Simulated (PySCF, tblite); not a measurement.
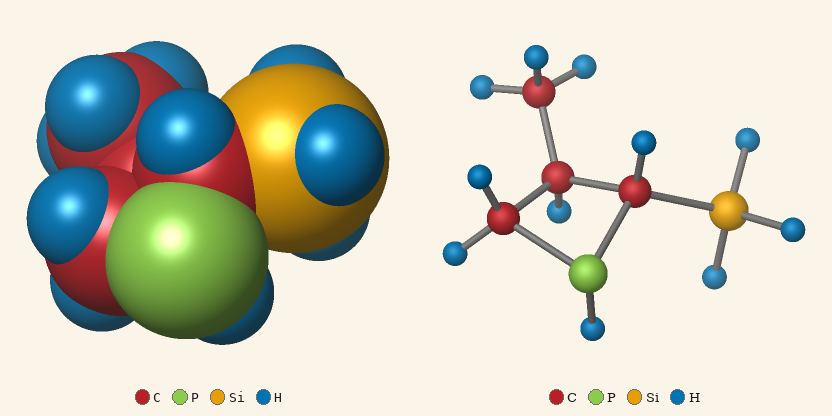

Two views of one molecule.

The geometry was computed by an optimisation with GFN2-xTB. A GFN2-xTB frequency run at this geometry shows a minimum.

**Which formula does it have?**

C4H11PSi, 17 atoms: 4 carbon, 11 hydrogen, 1 phosphorus and 1 silicon.

**Name some functional groups or characteristic bonds that it holds.**

Among them: Si–H bond.

The parts below concern this one geometry. Atoms keep their numbers from picture to picture.

Symmetry

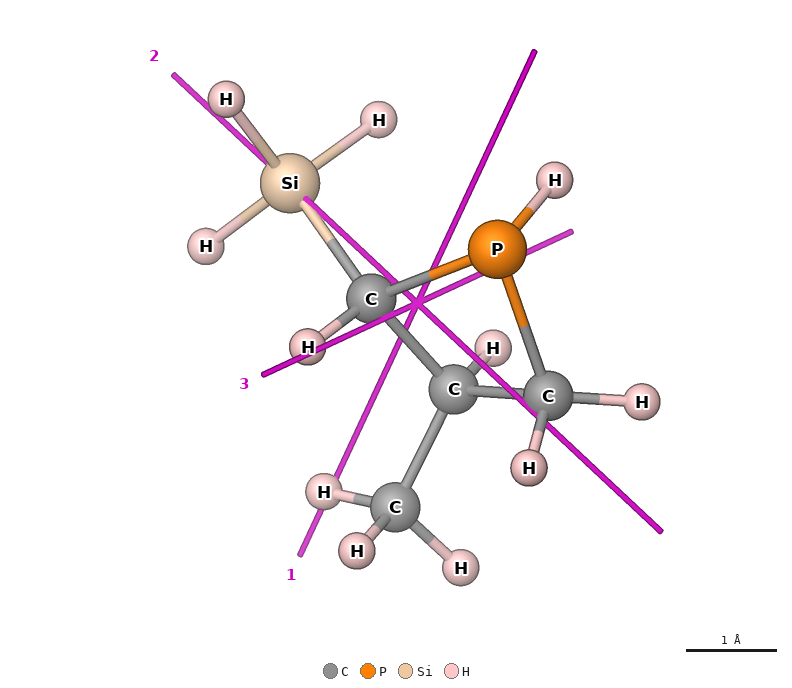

The three principal axes of inertia are drawn and numbered. Atoms fade into the background with distance from the viewer. A GFN2-xTB frequency run at this geometry shows a minimum. Masses are those of the most abundant isotopes; constants are for the rigid equilibrium geometry.

**Which line is the a axis (least moment of inertia), which b and which c?**

a is line 2, b is line 1, c is line 3; the moments are 189, 258, 412 u Å².

**What kind of rotor is it, and what are its rotational constants in GHz?**

An asymmetric top (C1): A = 2.67, B = 1.96, C = 1.23 GHz. Ray's parameter κ is 0.01, midway between the limits.

Ring current

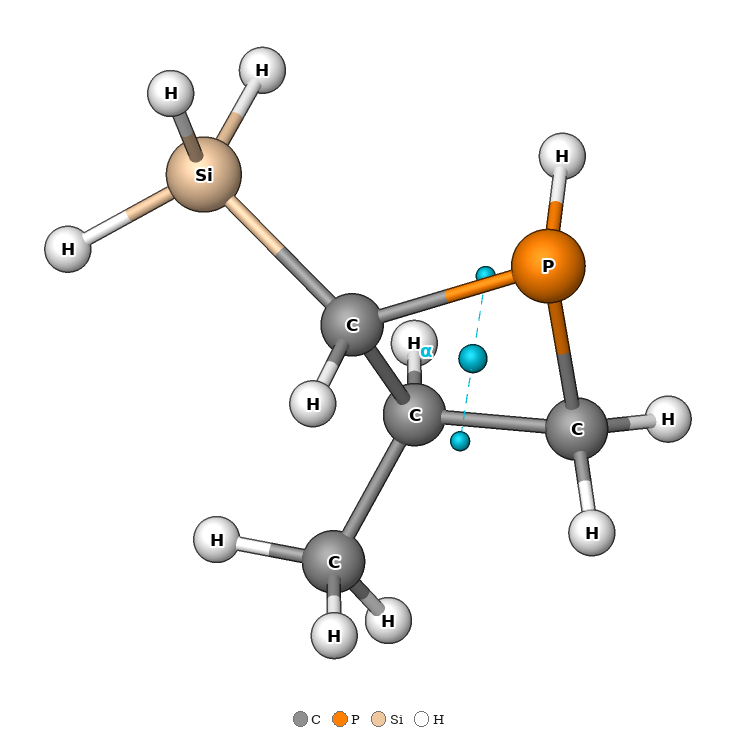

The small points mark where nucleus-independent chemical shifts (NICS) were computed: at the centre of each lettered ring and 1 Å above and below it. A GFN2-xTB frequency run at this geometry shows a minimum. Properties computed with GIAO PBE0/pcSseg-1 NMR shielding, non-relativistic, gas phase (PySCF 2.14.0).

Give NICS(0), NICS(1) and the out-of-plane component NICS(1)zz for each ring (means of the two sides).

```tsv
ring	members	NICS(0)	NICS(1)	NICS(1)zz
α	C3P	0.7	−0.8	8.2
```

Values in ppm.

Electronic properties

A GFN2-xTB frequency run at this geometry shows a minimum. Level of theory: PBE0/pcSseg-1, gas phase (PySCF 2.14.0).

**What is the HOMO–LUMO gap?**

7.03 eV.

**Estimate the HOMO energy (Kohn–Sham orbital).**

−6.78 eV.

**What is the dipole moment?**

1.45 D.

NMR shielding

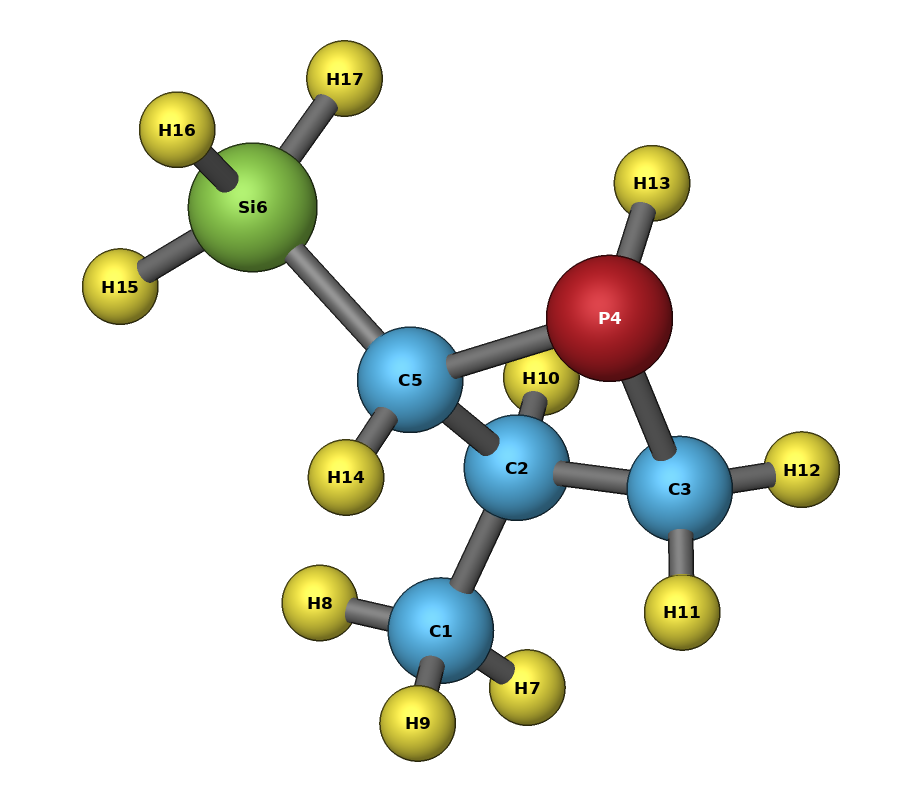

A GFN2-xTB frequency run at this geometry shows a minimum. Level of theory: GIAO PBE0/pcSseg-1 NMR shielding, non-relativistic, gas phase (PySCF 2.14.0). Principal shieldings σ11 ≤ σ22 ≤ σ33, span Ω = σ33 − σ11, skew κ = 3(σiso − σ22)/Ω.

Give the shielding tensors of the Si atoms.

```tsv
atom	σ11	σ22	σ33	σiso	Ω	κ
Si6	360.2	415.8	469.7	415.2	109.5	−0.02
```

Shieldings and span in ppm.

The geometry is semi-empirical. Around P, Si such bond lengths and angles can be off by a tenth of an ångström or more and by several degrees, and values that hang on the shape move with them.

Cost: one of the runs behind this, the PBE0/pcSseg-1 NMR shielding run (17 atoms in its input), took 86 s on one thread (processor not recorded).
